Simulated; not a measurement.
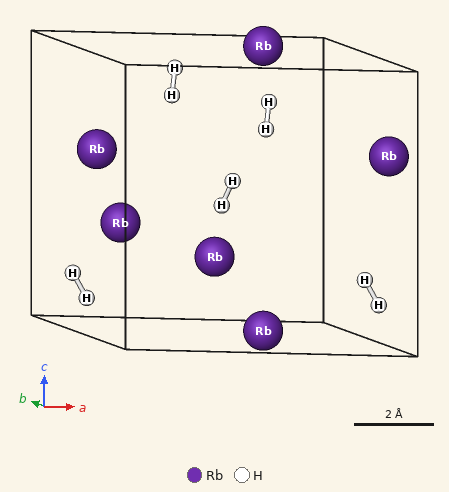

The structure as given in the input (ball-and-stick view of the cell of the calculation, seen slightly off an axis).

**RbH₂: single-point calculation**

RbH₂ (9 atoms in the cell), computed with DFT, PBE, plane waves, PAW, no spin polarisation.

The structure was made by swapping elements on the sites of another compound; it need not be a known phase.

**Output**
```
Engine: dft, x86_64-unknown-linux-gnu
Pseudopotentials: kind: paw
Pseudopotential: Rb, paw, valence charge 9, recommended cutoff 420 eV (normal), Rb.paw
Pseudopotential: H, paw, valence charge 1, recommended cutoff 420 eV (normal), H.paw
Functional definition: PBE
  parameter kappa = 0.804
  parameter beta = 0.06672455060314922
  exchange = pbe_x(kappa = kappa, mu = beta*pi^2/3)
  correlation = pbe_c(beta = beta)
Crystal: 9 atoms, lattice volume = 370.527 Å³
Basis set: ecut = 420 eV, 7243 PW (Γ), exchange–correlation on 108×108×100 points (8 copies of the dense FFT grid, shifted against one another)
Bands: 26, of which v1, the nominal top of the filled ones, is band 17 counted from 1 (16 counted from 0)
Symmetry: 6 space group operations
Space group: P3121 (ITA 152), of the structure as read, at distance tolerance 7.2e-5 Å
k-points: 34 of 216 (time reversal used)
Non-local potential: Rb, projectors of the file, l = 0: 3, l = 1: 2, l = 2: 2
Non-local potential: H, projectors of the file, l = 0: 2, l = 1: 1
PAW form: soft (Blöchl's): semilocal exchange-correlation on the pseudo side does not see the compensation charge
PAW one-centre angular grid: Rb, 110 points (default); XC on 64 Gauss nodes
PAW one-centre angular grid: H, 110 points (default); XC on 64 Gauss nodes
Initial density: superposition of atomic densities (neutral atoms: chi_scale 0, normalization atom), corrected by the library's trained network
Initial wavefunctions: pseudopotential atomic-orbital guess
Functional: x = pbe(κ = 0.804, μ = 0.2195149727645171), c = pbe(β = 0.06672455060314922)
SCF iter   1: F=—  HF=-9896.514847 eV  |F-HF|=—  |Δ(HF+E_count)|=         —  Δρ=4.02e-3  dr2=2.88e-1  ethr=1.77e-3  ⟨swp⟩=9.3  Hψ=5327  notcnv=0
SCF iter   2: F=—  HF=-9896.424139 eV  |F-HF|=—  |Δ(HF+E_count)|=   9.07e-2  Δρ=1.52e-3  dr2=3.22e-2  ethr=8.73e-4  ⟨swp⟩=3.0  Hψ=1696  notcnv=0  defer=90
SCF iter   3: F=—  HF=-9896.422604 eV  |F-HF|=—  |Δ(HF+E_count)|=   1.53e-3  Δρ=7.47e-4  dr2=3.19e-3  ethr=9.75e-5  ⟨swp⟩=2.8  Hψ=1238  notcnv=0  defer=90
SCF iter   4: F=—  HF=-9896.423118 eV  |F-HF|=—  |Δ(HF+E_count)|=   5.13e-4  Δρ=2.29e-4  dr2=3.80e-4  ethr=9.68e-6  ⟨swp⟩=2.8  Hψ=1261  notcnv=0  defer=90
SCF iter   5: F=—  HF=-9896.423187 eV  |F-HF|=—  |Δ(HF+E_count)|=   6.98e-5  Δρ=2.74e-5  dr2=2.20e-6  ethr=1.15e-6  ⟨swp⟩=2.9  Hψ=1292  notcnv=0  defer=90
SCF iter   6: F=—  HF=-9896.423053 eV  |F-HF|=—  |Δ(HF+E_count)|=   1.34e-4  Δρ=5.17e-6  dr2=2.50e-7  ethr=6.68e-9  ⟨swp⟩=2.9  Hψ=1505  notcnv=0  defer=90
SCF iter   7: F=-9896.423053 eV  HF=-9896.423053 eV  |F-HF|=1.12e-9  |Δ(HF+E_count)|=   8.33e-8  Δρ=9.12e-7  dr2=4.94e-9  ethr=3.03e-10  ⟨swp⟩=13.0  Hψ=4957  notcnv=0
SCF 1 converged in 7 iterations: F = -9896.423053 eV  dr2 = 4.94e-9
  greatest PAW one-centre occupation: 0.975 electrons in one spin orbital (limit 2), on the Rb atom at site 2 (counted from 0), in its partial waves of l = 0
SCF converged after 7 iterations
Free energy (F): -9896.423053 eV
Harris-Foulkes:  -9896.423053 eV  (|F-HF|=1.12e-9)
Internal energy: -9896.408129 eV  (E = F + TS)
E sigma→0 (E₀):  -9896.415591 eV
Entropy (-TS):   -0.014925 eV (-1.658 meV/atom)
Fermi energy:    1.255130 eV
--- Per-component energies (eV) ---
  E_band       = -422.565573
  E_kinetic    = 652.162100
  E_local      = -2348.590490  (includes V_loc(G=0)·N_el)
  E_nonlocal   = 530.740326
  E_hartree    = 665.457441
  E_xc         = -440.141055
  E_vxc        = -472.748962  (∫ρ·V_xc dr)
  E_paw        = -7857.409953  (= ΣΔE_a)
  E_vpaw       = -115.037207  (= ΣTr[D̂ρ^β])
  E_aug_tail   = -0.007469  (compensation charges beyond the density's cutoff)
  E_ewald      = -1098.619029
  E_smearing   = -0.014925  (= −TS)
  E_closure    = -0.000000  (closes the sum)
  Σ components = -9896.423053   (vs F -9896.423053, Δ=0.00e0)
--- Forces (eV/Å), atoms counted from 1 ---
  atom   1  Rb    -0.00088987    -0.00000000     0.00000000
  atom   2  Rb     0.00044493    -0.00077065     0.00000000
  atom   3  Rb     0.00044493     0.00077065    -0.00000000
  atom   4  H      0.00255063    -0.00173179     0.00453902
  atom   5  H      0.00022446     0.00307481     0.00453902
  atom   6  H     -0.00277509    -0.00134302     0.00453902
  atom   7  H     -0.00277509     0.00134302    -0.00453902
  atom   8  H      0.00255063     0.00173179    -0.00453902
  atom   9  H      0.00022446    -0.00307481    -0.00453902
  max |Σ_I F_I| component: 1.48e-17 eV/Å
--- Stress (GPa, compression-positive) ---
        0.032105      -0.000000       0.000000
       -0.000000       0.032105       0.000000
        0.000000       0.000000       0.018509
  P = ⅓ Tr σ = 0.0276 GPa (0.276 kbar)
--- Band table (eV; the first three rows and the last of 34) ---
  k-point 0: bands = ["-27.8848", "-27.8812", "-27.8812", "-12.0142", "-12.0142", "-11.9899", "-11.9682", "-11.9515", "-11.9515", "-11.9416", "-11.9221", "-11.9221", "-7.1894", "-7.0503", "-7.0503", "0.4431", "2.1135", "2.1135", "2.1819", "2.7564", "2.7564", "3.2428", "3.3723", "3.3723", "4.0014", "4.1834"]
  k-point 1: bands = ["-27.8846", "-27.8820", "-27.8806", "-12.0138", "-12.0134", "-11.9932", "-11.9640", "-11.9517", "-11.9512", "-11.9428", "-11.9278", "-11.9184", "-7.1801", "-7.0713", "-7.0326", "0.4728", "1.6236", "2.2256", "2.4347", "2.6970", "2.8518", "3.2435", "3.2517", "3.5136", "4.0170", "4.0756"]
  k-point 2: bands = ["-27.8842", "-27.8828", "-27.8802", "-12.0132", "-12.0106", "-11.9995", "-11.9551", "-11.9518", "-11.9503", "-11.9456", "-11.9357", "-11.9166", "-7.1559", "-7.0961", "-7.0198", "0.5794", "1.1510", "2.3508", "2.6135", "2.6952", "2.8528", "3.0951", "3.2304", "3.4975", "3.8592", "3.9335"]
  k-point 33: bands = ["-27.8830", "-27.8830", "-27.8812", "-12.0337", "-11.9985", "-11.9985", "-11.9613", "-11.9613", "-11.9441", "-11.9340", "-11.9340", "-11.9168", "-7.1034", "-7.0758", "-7.0758", "1.0170", "1.2536", "1.2536", "2.2674", "2.2674", "3.2462", "3.7614", "3.7614", "3.8795", "3.9720", "4.1099"]
```

This output came from the following input.

**Input**
```yaml
crystal:
  lattice:
    - [7.6327502126, 0.0, 0.0]
    - [-3.8163751063, 6.6101555849, 0.0]
    - [0.0, 0.0, 7.3438988663]
  atoms:
    - { symbol: Rb, position: [0.3048513714, 0.0, 0.3333333333] }
    - { symbol: Rb, position: [0.0, 0.3048513714, 0.6666666667] }
    - { symbol: Rb, position: [0.6951486286, 0.6951486286, 0.0] }
    - { symbol: H, position: [0.4995745815, 0.5278250924, 0.4549233491] }
    - { symbol: H, position: [0.4721749076, 0.971749489, 0.7882566824] }
    - { symbol: H, position: [0.028250511, 0.5004254185, 0.1215900158] }
    - { symbol: H, position: [0.5278250924, 0.4995745815, 0.5450766509] }
    - { symbol: H, position: [0.971749489, 0.4721749076, 0.2117433176] }
    - { symbol: H, position: [0.5004254185, 0.028250511, 0.8784099842] }
basis:
  ecutwfc: 420
kpoints:
  mp_grid: { grid: [6, 6, 6] }
hamiltonian:
  xc: pbe
scf:
  occupations: { method: gaussian, width: 0.1 }
  mixing: { preconditioner: none }
output:
  forces: true
  eigenvalues: true
  stress: true
```

Launch command:
```bash
dft run input.yaml --threads 1 --pin off --max-ram 2560MiB --backend cpu --events-out ev --progress --plain --runs-dir out
```

**Results in brief**

| quantity | value |
| --- | --- |
| outcome | converged |
| space group (tolerance 0.01 Å) | P3₁21 (152) |
| electrons treated | 33 |
| free energy | −9896.4231 eV |
| Fermi energy | 1.255 eV |
| gap on the k-point mesh | none (metallic) |
| pressure | 0.03 GPa |
| largest force (length of the vector) | 0.005 eV/Å |
| hardware | 1 thread of Intel Xeon @ 2.50GHz (Skylake/Cascade Lake), 192 GiB of memory available, shared host |
| wall time | 33 s |
| peak memory | 0.62 GiB |

**Notes**

Settings chosen away from the usual ones: scf.mixing.preconditioner set to none.
